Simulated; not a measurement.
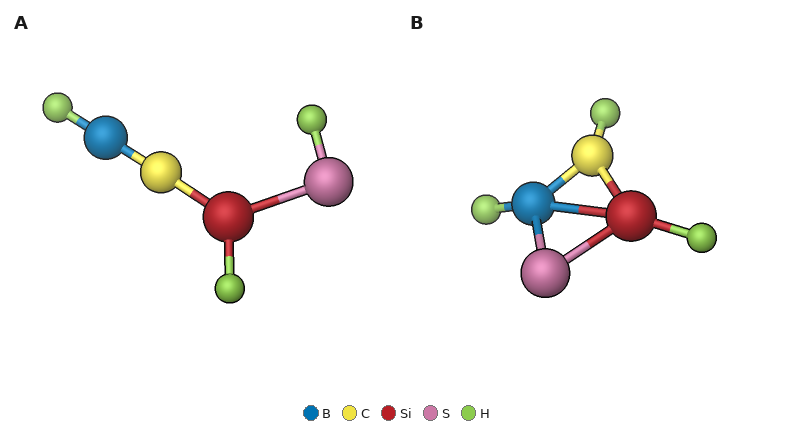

2 stationary structures of one formula. Geometries: PBE0-D4/def2-TZVP. Electronic energies: PBE-D4/def2-TZVPP, without zero-point energy. No frequency run is at hand to confirm each as a minimum. Each is one conformer, not always the lowest.

Question: Which is lowest in energy, and by how much?

Answer: B is lowest (C1); A lies 34.3 kcal/mol above it (Cs).

Two timed runs behind this (PBE-D4/def2-TZVPP; inputs of 7 atoms) needed 2.1 s of wall time each, on 2 threads of Arm Neoverse V1. The hosts were shared, so the times are rough. The program was a development build.
